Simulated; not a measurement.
## Molecular dynamics, with input and output: AlNH5OF (part 1 of 3)

System: AlNH5OF.
Method: RKS PBE/def2-SVP.

It belongs to a series of runs on one base structure; here: dynamics from the highest image of the converged band. Figures and captions count atoms from 1; the log counts them from 0 in places.

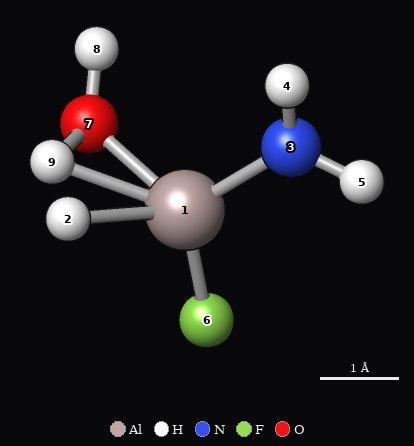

Fig. 1: The input geometry (ball-and-stick view, seen at a tilt; atoms are numbered from 1 in the order of the input). Sticks mark near contacts. Bond lengths as drawn: Al–F 1.68 Å, Al–H 1.78 to 1.83 Å, Al–N 1.78 Å, Al–O 1.87 Å, H–N 1.02 Å and H–O 0.98 to 1.24 Å.

Input file
```yaml
crystal:
  periodic: [false, false, false]
  atoms:
    - { symbol: Al, position_ang: [0.058403, 0.401186, -0.077212] }
    - { symbol: H, position_ang: [-0.194319, -0.439954, 1.474531] }
    - { symbol: "N", position_ang: [1.63397, 0.158993, -0.874168] }
    - { symbol: H, position_ang: [2.537415, 0.046079, -0.410885] }
    - { symbol: H, position_ang: [1.705454, -0.168638, -1.840146] }
    - { symbol: F, position_ang: [-1.336148, 0.346929, -1.0127] }
    - { symbol: O, position_ang: [-0.01111, 1.73587, 1.23314] }
    - { symbol: H, position_ang: [0.764974, 2.278702, 1.4719] }
    - { symbol: H, position_ang: [-0.08384, 0.608832, 1.738242] }
basis:
  gaussian: { orbitals: def2-SVP }
hamiltonian:
  xc: pbe
md:
  timestep: 0.5
  n_steps: 200
  ensemble: nve
  temperature: 300.0
  initial_velocities: maxwell_boltzmann
  seed: 6796
```

Launched with:
```bash
dft run input.yaml --threads 2 --pin off --max-ram 3072MiB --backend cpu --events-out ev --progress --plain --runs-dir out
```

The program's output
```
Engine: dft, aarch64-unknown-linux-gnu
Functional definition: PBE
  parameter kappa = 0.804
  parameter beta = 0.06672455060314922
  exchange = pbe_x(kappa = kappa, mu = beta*pi^2/3)
  correlation = pbe_c(beta = beta)
946 factors; their error is unknown
mean field evaluation 1: about -12903.7968 eV, gradient 8.7e1 eV
mean field evaluation 2: about -12853.2514 eV, gradient 1.6e2 eV
mean field evaluation 4: about -12917.4290 eV, gradient 1.4e1 eV
mean field evaluation 8: about -12917.7438 eV, gradient 2.3e-1 eV
mean field evaluation 16: about -12917.6973 eV, gradient 5.9e-5 eV
mean field -12917.69728830 eV, -474.7166194154 hartree, gradient 5.9e-5 eV, S^2 0.000000; 0 other end points of the search recorded, 0 dependent functions left out
the calculation of the forces begins
reference -12917.69732890 eV, -474.7166209075 hartree; 21, 21 occupied and 64, 64 virtual orbitals, 946 factors
md step     0: t =     0.00 fs  T =   300.0 K  F+E_penalty+E_count = -12917.69728830 eV  E_kin = 0.271446 eV  conserved = -12917.42584230 eV  (25 SCF iters)
these checks for a lower state are left out or cut short: starts, cluster_reference, orbital_swaps, neighbouring_geometries, increment
946 factors; their error is unknown
mean field -12917.69003075 eV, -474.7163527052 hartree, gradient 8.8e-6 eV, S^2 0.000000; 0 other end points of the search recorded, 0 dependent functions left out
the calculation of the forces begins
reference -12917.69007145 eV, -474.7163542012 hartree; 21, 21 occupied and 64, 64 virtual orbitals, 946 factors
md step     1: t =     0.50 fs  T =   292.2 K  F+E_penalty+E_count = -12917.69003075 eV  E_kin = 0.264430 eV  conserved = -12917.42560104 eV  (28 SCF iters)
[... from here on the SCF iterations and repeated set-up lines of each step are left out, up to the last step ...]
md step     2: t =     1.00 fs  T =   272.0 K  F+E_penalty+E_count = -12917.67131256 eV  E_kin = 0.246140 eV  conserved = -12917.42517241 eV  (28 SCF iters)
md step     3: t =     1.50 fs  T =   246.3 K  F+E_penalty+E_count = -12917.64761309 eV  E_kin = 0.222882 eV  conserved = -12917.42473091 eV  (28 SCF iters)
md step     4: t =     2.00 fs  T =   222.6 K  F+E_penalty+E_count = -12917.62579838 eV  E_kin = 0.201399 eV  conserved = -12917.42439977 eV  (29 SCF iters)
md step     5: t =     2.50 fs  T =   206.5 K  F+E_penalty+E_count = -12917.61109789 eV  E_kin = 0.186852 eV  conserved = -12917.42424596 eV  (29 SCF iters)
md step     6: t =     3.00 fs  T =   200.8 K  F+E_penalty+E_count = -12917.60595745 eV  E_kin = 0.181665 eV  conserved = -12917.42429271 eV  (29 SCF iters)
md step     7: t =     3.50 fs  T =   204.6 K  F+E_penalty+E_count = -12917.60963044 eV  E_kin = 0.185102 eV  conserved = -12917.42452815 eV  (29 SCF iters)
md step     8: t =     4.00 fs  T =   213.9 K  F+E_penalty+E_count = -12917.61839739 eV  E_kin = 0.193497 eV  conserved = -12917.42489996 eV  (29 SCF iters)
md step     9: t =     4.50 fs  T =   222.3 K  F+E_penalty+E_count = -12917.62646993 eV  E_kin = 0.201165 eV  conserved = -12917.42530495 eV  (29 SCF iters)
md step    10: t =     5.00 fs  T =   223.4 K  F+E_penalty+E_count = -12917.62771741 eV  E_kin = 0.202132 eV  conserved = -12917.42558500 eV  (29 SCF iters)
md step    11: t =     5.50 fs  T =   212.9 K  F+E_penalty+E_count = -12917.61817960 eV  E_kin = 0.192614 eV  conserved = -12917.42556571 eV  (29 SCF iters)
md step    12: t =     6.00 fs  T =   191.8 K  F+E_penalty+E_count = -12917.59866863 eV  E_kin = 0.173505 eV  conserved = -12917.42516373 eV  (29 SCF iters)
md step    13: t =     6.50 fs  T =   167.2 K  F+E_penalty+E_count = -12917.57580874 eV  E_kin = 0.151290 eV  conserved = -12917.42451920 eV  (29 SCF iters)
md step    14: t =     7.00 fs  T =   149.9 K  F+E_penalty+E_count = -12917.55967188 eV  E_kin = 0.135670 eV  conserved = -12917.42400230 eV  (29 SCF iters)
md step    15: t =     7.50 fs  T =   148.3 K  F+E_penalty+E_count = -12917.55815223 eV  E_kin = 0.134178 eV  conserved = -12917.42397384 eV  (29 SCF iters)
md step    16: t =     8.00 fs  T =   162.7 K  F+E_penalty+E_count = -12917.57166623 eV  E_kin = 0.147198 eV  conserved = -12917.42446821 eV  (29 SCF iters)
md step    17: t =     8.50 fs  T =   185.1 K  F+E_penalty+E_count = -12917.59266131 eV  E_kin = 0.167505 eV  conserved = -12917.42515585 eV  (26 SCF iters)
md step    18: t =     9.00 fs  T =   204.3 K  F+E_penalty+E_count = -12917.61045179 eV  E_kin = 0.184817 eV  conserved = -12917.42563437 eV  (29 SCF iters)
md step    19: t =     9.50 fs  T =   211.7 K  F+E_penalty+E_count = -12917.61728125 eV  E_kin = 0.191569 eV  conserved = -12917.42571215 eV  (29 SCF iters)
md step    20: t =    10.00 fs  T =   205.6 K  F+E_penalty+E_count = -12917.61143905 eV  E_kin = 0.185993 eV  conserved = -12917.42544631 eV  (29 SCF iters)
md step    21: t =    10.50 fs  T =   189.7 K  F+E_penalty+E_count = -12917.59664103 eV  E_kin = 0.171626 eV  conserved = -12917.42501492 eV  (29 SCF iters)
md step    22: t =    11.00 fs  T =   171.1 K  F+E_penalty+E_count = -12917.57940615 eV  E_kin = 0.154813 eV  conserved = -12917.42459272 eV  (28 SCF iters)
md step    23: t =    11.50 fs  T =   157.0 K  F+E_penalty+E_count = -12917.56631210 eV  E_kin = 0.142015 eV  conserved = -12917.42429711 eV  (28 SCF iters)
md step    24: t =    12.00 fs  T =   152.4 K  F+E_penalty+E_count = -12917.56204965 eV  E_kin = 0.137862 eV  conserved = -12917.42418752 eV  (28 SCF iters)
md step    25: t =    12.50 fs  T =   159.3 K  F+E_penalty+E_count = -12917.56839211 eV  E_kin = 0.144113 eV  conserved = -12917.42427947 eV  (28 SCF iters)
md step    26: t =    13.00 fs  T =   176.1 K  F+E_penalty+E_count = -12917.58391342 eV  E_kin = 0.159361 eV  conserved = -12917.42455246 eV  (28 SCF iters)
md step    27: t =    13.50 fs  T =   198.3 K  F+E_penalty+E_count = -12917.60434649 eV  E_kin = 0.179401 eV  conserved = -12917.42494527 eV  (28 SCF iters)
md step    28: t =    14.00 fs  T =   219.2 K  F+E_penalty+E_count = -12917.62364376 eV  E_kin = 0.198301 eV  conserved = -12917.42534254 eV  (29 SCF iters)
md step    29: t =    14.50 fs  T =   232.4 K  F+E_penalty+E_count = -12917.63587989 eV  E_kin = 0.210303 eV  conserved = -12917.42557726 eV  (28 SCF iters)
md step    30: t =    15.00 fs  T =   234.7 K  F+E_penalty+E_count = -12917.63786495 eV  E_kin = 0.212381 eV  conserved = -12917.42548407 eV  (28 SCF iters)
md step    31: t =    15.50 fs  T =   228.3 K  F+E_penalty+E_count = -12917.63155497 eV  E_kin = 0.206532 eV  conserved = -12917.42502266 eV  (28 SCF iters)
md step    32: t =    16.00 fs  T =   221.0 K  F+E_penalty+E_count = -12917.62440367 eV  E_kin = 0.200004 eV  conserved = -12917.42439986 eV  (28 SCF iters)
md step    33: t =    16.50 fs  T =   223.3 K  F+E_penalty+E_count = -12917.62603891 eV  E_kin = 0.202026 eV  conserved = -12917.42401294 eV  (28 SCF iters)
md step    34: t =    17.00 fs  T =   241.1 K  F+E_penalty+E_count = -12917.64231653 eV  E_kin = 0.218165 eV  conserved = -12917.42415173 eV  (28 SCF iters)
md step    35: t =    17.50 fs  T =   272.3 K  F+E_penalty+E_count = -12917.67110826 eV  E_kin = 0.246385 eV  conserved = -12917.42472371 eV  (28 SCF iters)
md step    36: t =    18.00 fs  T =   307.6 K  F+E_penalty+E_count = -12917.70365779 eV  E_kin = 0.278320 eV  conserved = -12917.42533774 eV  (26 SCF iters)
md step    37: t =    18.50 fs  T =   336.7 K  F+E_penalty+E_count = -12917.73033717 eV  E_kin = 0.304692 eV  conserved = -12917.42564470 eV  (28 SCF iters)
md step    38: t =    19.00 fs  T =   354.1 K  F+E_penalty+E_count = -12917.74596682 eV  E_kin = 0.320409 eV  conserved = -12917.42555792 eV  (28 SCF iters)
md step    39: t =    19.50 fs  T =   360.5 K  F+E_penalty+E_count = -12917.75138281 eV  E_kin = 0.326174 eV  conserved = -12917.42520884 eV  (28 SCF iters)
md step    40: t =    20.00 fs  T =   361.2 K  F+E_penalty+E_count = -12917.75165078 eV  E_kin = 0.326857 eV  conserved = -12917.42479368 eV  (27 SCF iters)
md step    41: t =    20.50 fs  T =   363.2 K  F+E_penalty+E_count = -12917.75310429 eV  E_kin = 0.328638 eV  conserved = -12917.42446628 eV  (27 SCF iters)
md step    42: t =    21.00 fs  T =   372.0 K  F+E_penalty+E_count = -12917.76088546 eV  E_kin = 0.336577 eV  conserved = -12917.42430893 eV  (27 SCF iters)
md step    43: t =    21.50 fs  T =   390.4 K  F+E_penalty+E_count = -12917.77754422 eV  E_kin = 0.353198 eV  conserved = -12917.42434639 eV  (27 SCF iters)
md step    44: t =    22.00 fs  T =   417.8 K  F+E_penalty+E_count = -12917.80257626 eV  E_kin = 0.378014 eV  conserved = -12917.42456243 eV  (27 SCF iters)
md step    45: t =    22.50 fs  T =   450.6 K  F+E_penalty+E_count = -12917.83266330 eV  E_kin = 0.407756 eV  conserved = -12917.42490750 eV  (27 SCF iters)
md step    46: t =    23.00 fs  T =   483.2 K  F+E_penalty+E_count = -12917.86250822 eV  E_kin = 0.437215 eV  conserved = -12917.42529299 eV  (27 SCF iters)
md step    47: t =    23.50 fs  T =   509.2 K  F+E_penalty+E_count = -12917.88630577 eV  E_kin = 0.460717 eV  conserved = -12917.42558882 eV  (27 SCF iters)
md step    48: t =    24.00 fs  T =   524.1 K  F+E_penalty+E_count = -12917.89982318 eV  E_kin = 0.474177 eV  conserved = -12917.42564639 eV  (27 SCF iters)
md step    49: t =    24.50 fs  T =   527.5 K  F+E_penalty+E_count = -12917.90265153 eV  E_kin = 0.477279 eV  conserved = -12917.42537250 eV  (27 SCF iters)
md step    50: t =    25.00 fs  T =   524.5 K  F+E_penalty+E_count = -12917.89945787 eV  E_kin = 0.474618 eV  conserved = -12917.42483967 eV  (27 SCF iters)
md step    51: t =    25.50 fs  T =   524.2 K  F+E_penalty+E_count = -12917.89865958 eV  E_kin = 0.474329 eV  conserved = -12917.42433033 eV  (27 SCF iters)
md step    52: t =    26.00 fs  T =   534.8 K  F+E_penalty+E_count = -12917.90806151 eV  E_kin = 0.483873 eV  conserved = -12917.42418888 eV  (27 SCF iters)
md step    53: t =    26.50 fs  T =   558.4 K  F+E_penalty+E_count = -12917.92978653 eV  E_kin = 0.505255 eV  conserved = -12917.42453198 eV  (27 SCF iters)
md step    54: t =    27.00 fs  T =   589.6 K  F+E_penalty+E_count = -12917.95860994 eV  E_kin = 0.533485 eV  conserved = -12917.42512523 eV  (27 SCF iters)
md step    55: t =    27.50 fs  T =   618.7 K  F+E_penalty+E_count = -12917.98540367 eV  E_kin = 0.559816 eV  conserved = -12917.42558723 eV  (27 SCF iters)
md step    56: t =    28.00 fs  T =   637.8 K  F+E_penalty+E_count = -12918.00280894 eV  E_kin = 0.577118 eV  conserved = -12917.42569071 eV  (26 SCF iters)
md step    57: t =    28.50 fs  T =   644.7 K  F+E_penalty+E_count = -12918.00879478 eV  E_kin = 0.583331 eV  conserved = -12917.42546370 eV  (27 SCF iters)
md step    58: t =    29.00 fs  T =   642.5 K  F+E_penalty+E_count = -12918.00645715 eV  E_kin = 0.581374 eV  conserved = -12917.42508365 eV  (28 SCF iters)
md step    59: t =    29.50 fs  T =   637.4 K  F+E_penalty+E_count = -12918.00144488 eV  E_kin = 0.576712 eV  conserved = -12917.42473287 eV  (28 SCF iters)
md step    60: t =    30.00 fs  T =   635.1 K  F+E_penalty+E_count = -12917.99914520 eV  E_kin = 0.574622 eV  conserved = -12917.42452283 eV  (28 SCF iters)
md step    61: t =    30.50 fs  T =   639.2 K  F+E_penalty+E_count = -12918.00286682 eV  E_kin = 0.578381 eV  conserved = -12917.42448616 eV  (28 SCF iters)
md step    62: t =    31.00 fs  T =   650.6 K  F+E_penalty+E_count = -12918.01323877 eV  E_kin = 0.588640 eV  conserved = -12917.42459915 eV  (28 SCF iters)
md step    63: t =    31.50 fs  T =   667.2 K  F+E_penalty+E_count = -12918.02852999 eV  E_kin = 0.603721 eV  conserved = -12917.42480889 eV  (28 SCF iters)
md step    64: t =    32.00 fs  T =   685.7 K  F+E_penalty+E_count = -12918.04547543 eV  E_kin = 0.620419 eV  conserved = -12917.42505610 eV  (28 SCF iters)
md step    65: t =    32.50 fs  T =   701.7 K  F+E_penalty+E_count = -12918.06023629 eV  E_kin = 0.634947 eV  conserved = -12917.42528944 eV  (28 SCF iters)
md step    66: t =    33.00 fs  T =   711.5 K  F+E_penalty+E_count = -12918.06927160 eV  E_kin = 0.643814 eV  conserved = -12917.42545742 eV  (28 SCF iters)
md step    67: t =    33.50 fs  T =   712.5 K  F+E_penalty+E_count = -12918.07019907 eV  E_kin = 0.644708 eV  conserved = -12917.42549108 eV  (28 SCF iters)
md step    68: t =    34.00 fs  T =   704.6 K  F+E_penalty+E_count = -12918.06285682 eV  E_kin = 0.637538 eV  conserved = -12917.42531851 eV  (28 SCF iters)
md step    69: t =    34.50 fs  T =   691.1 K  F+E_penalty+E_count = -12918.05025279 eV  E_kin = 0.625298 eV  conserved = -12917.42495513 eV  (28 SCF iters)
md step    70: t =    35.00 fs  T =   678.1 K  F+E_penalty+E_count = -12918.03812305 eV  E_kin = 0.613540 eV  conserved = -12917.42458289 eV  (28 SCF iters)
md step    71: t =    35.50 fs  T =   671.6 K  F+E_penalty+E_count = -12918.03213606 eV  E_kin = 0.607681 eV  conserved = -12917.42445524 eV  (28 SCF iters)
md step    72: t =    36.00 fs  T =   673.7 K  F+E_penalty+E_count = -12918.03421628 eV  E_kin = 0.609556 eV  conserved = -12917.42466058 eV  (28 SCF iters)
md step    73: t =    36.50 fs  T =   681.1 K  F+E_penalty+E_count = -12918.04128878 eV  E_kin = 0.616264 eV  conserved = -12917.42502491 eV  (28 SCF iters)
md step    74: t =    37.00 fs  T =   688.0 K  F+E_penalty+E_count = -12918.04777505 eV  E_kin = 0.622489 eV  conserved = -12917.42528652 eV  (28 SCF iters)
md step    75: t =    37.50 fs  T =   689.8 K  F+E_penalty+E_count = -12918.04943267 eV  E_kin = 0.624112 eV  conserved = -12917.42532058 eV  (26 SCF iters)
md step    76: t =    38.00 fs  T =   685.4 K  F+E_penalty+E_count = -12918.04533759 eV  E_kin = 0.620157 eV  conserved = -12917.42518055 eV  (28 SCF iters)
md step    77: t =    38.50 fs  T =   676.7 K  F+E_penalty+E_count = -12918.03727442 eV  E_kin = 0.612288 eV  conserved = -12917.42498654 eV  (28 SCF iters)
md step    78: t =    39.00 fs  T =   666.7 K  F+E_penalty+E_count = -12918.02803702 eV  E_kin = 0.603222 eV  conserved = -12917.42481549 eV  (28 SCF iters)
md step    79: t =    39.50 fs  T =   658.2 K  F+E_penalty+E_count = -12918.02024866 eV  E_kin = 0.595573 eV  conserved = -12917.42467577 eV  (28 SCF iters)
md step    80: t =    40.00 fs  T =   653.8 K  F+E_penalty+E_count = -12918.01613677 eV  E_kin = 0.591584 eV  conserved = -12917.42455252 eV  (27 SCF iters)
md step    81: t =    40.50 fs  T =   655.6 K  F+E_penalty+E_count = -12918.01764200 eV  E_kin = 0.593174 eV  conserved = -12917.42446828 eV  (28 SCF iters)
md step    82: t =    41.00 fs  T =   664.8 K  F+E_penalty+E_count = -12918.02600316 eV  E_kin = 0.601504 eV  conserved = -12917.42449916 eV  (27 SCF iters)
md step    83: t =    41.50 fs  T =   680.7 K  F+E_penalty+E_count = -12918.04061938 eV  E_kin = 0.615902 eV  conserved = -12917.42471784 eV  (28 SCF iters)
md step    84: t =    42.00 fs  T =   699.6 K  F+E_penalty+E_count = -12918.05806982 eV  E_kin = 0.632975 eV  conserved = -12917.42509460 eV  (28 SCF iters)
md step    85: t =    42.50 fs  T =   715.3 K  F+E_penalty+E_count = -12918.07268373 eV  E_kin = 0.647223 eV  conserved = -12917.42546036 eV  (27 SCF iters)
md step    86: t =    43.00 fs  T =   722.3 K  F+E_penalty+E_count = -12918.07915272 eV  E_kin = 0.653567 eV  conserved = -12917.42558569 eV  (27 SCF iters)
md step    87: t =    43.50 fs  T =   719.0 K  F+E_penalty+E_count = -12918.07593049 eV  E_kin = 0.650585 eV  conserved = -12917.42534598 eV  (27 SCF iters)
md step    88: t =    44.00 fs  T =   709.7 K  F+E_penalty+E_count = -12918.06697827 eV  E_kin = 0.642129 eV  conserved = -12917.42484967 eV  (27 SCF iters)
md step    89: t =    44.50 fs  T =   702.5 K  F+E_penalty+E_count = -12918.06001006 eV  E_kin = 0.635603 eV  conserved = -12917.42440690 eV  (28 SCF iters)
md step    90: t =    45.00 fs  T =   704.6 K  F+E_penalty+E_count = -12918.06181974 eV  E_kin = 0.637512 eV  conserved = -12917.42430810 eV  (28 SCF iters)
md step    91: t =    45.50 fs  T =   717.7 K  F+E_penalty+E_count = -12918.07396272 eV  E_kin = 0.649371 eV  conserved = -12917.42459177 eV  (27 SCF iters)
md step    92: t =    46.00 fs  T =   737.3 K  F+E_penalty+E_count = -12918.09212291 eV  E_kin = 0.667082 eV  conserved = -12917.42504122 eV  (27 SCF iters)
md step    93: t =    46.50 fs  T =   755.8 K  F+E_penalty+E_count = -12918.10926058 eV  E_kin = 0.683869 eV  conserved = -12917.42539203 eV  (28 SCF iters)
md step    94: t =    47.00 fs  T =   767.1 K  F+E_penalty+E_count = -12918.11962523 eV  E_kin = 0.694118 eV  conserved = -12917.42550720 eV  (26 SCF iters)
md step    95: t =    47.50 fs  T =   768.8 K  F+E_penalty+E_count = -12918.12103141 eV  E_kin = 0.695644 eV  conserved = -12917.42538725 eV  (27 SCF iters)
md step    96: t =    48.00 fs  T =   762.5 K  F+E_penalty+E_count = -12918.11504276 eV  E_kin = 0.689940 eV  conserved = -12917.42510286 eV  (27 SCF iters)
md step    97: t =    48.50 fs  T =   752.8 K  F+E_penalty+E_count = -12918.10592840 eV  E_kin = 0.681171 eV  conserved = -12917.42475735 eV  (28 SCF iters)
md step    98: t =    49.00 fs  T =   745.5 K  F+E_penalty+E_count = -12918.09899533 eV  E_kin = 0.674519 eV  conserved = -12917.42447620 eV  (27 SCF iters)
md step    99: t =    49.50 fs  T =   745.1 K  F+E_penalty+E_count = -12918.09859179 eV  E_kin = 0.674225 eV  conserved = -12917.42436728 eV  (27 SCF iters)
md step   100: t =    50.00 fs  T =   753.7 K  F+E_penalty+E_count = -12918.10642183 eV  E_kin = 0.681956 eV  conserved = -12917.42446585 eV  (27 SCF iters)
md step   101: t =    50.50 fs  T =   769.5 K  F+E_penalty+E_count = -12918.12098923 eV  E_kin = 0.696268 eV  conserved = -12917.42472148 eV  (27 SCF iters)
md step   102: t =    51.00 fs  T =   788.4 K  F+E_penalty+E_count = -12918.13836723 eV  E_kin = 0.713330 eV  conserved = -12917.42503764 eV  (27 SCF iters)
md step   103: t =    51.50 fs  T =   805.0 K  F+E_penalty+E_count = -12918.15372234 eV  E_kin = 0.728409 eV  conserved = -12917.42531302 eV  (27 SCF iters)
md step   104: t =    52.00 fs  T =   815.1 K  F+E_penalty+E_count = -12918.16297082 eV  E_kin = 0.737522 eV  conserved = -12917.42544910 eV  (27 SCF iters)
md step   105: t =    52.50 fs  T =   816.7 K  F+E_penalty+E_count = -12918.16434000 eV  E_kin = 0.738975 eV  conserved = -12917.42536500 eV  (28 SCF iters)
md step   106: t =    53.00 fs  T =   811.7 K  F+E_penalty+E_count = -12918.15952037 eV  E_kin = 0.734463 eV  conserved = -12917.42505735 eV  (28 SCF iters)
md step   107: t =    53.50 fs  T =   805.5 K  F+E_penalty+E_count = -12918.15352344 eV  E_kin = 0.728855 eV  conserved = -12917.42466826 eV  (28 SCF iters)
```

Time and hardware: a run of the PBE/def2-SVP dynamics calculation behind this (9 atoms in its input) took 3.9 min of wall time on 2 threads of Arm Neoverse V1, with a peak memory of 0.11 GiB. The host was shared, and the program was a development build.
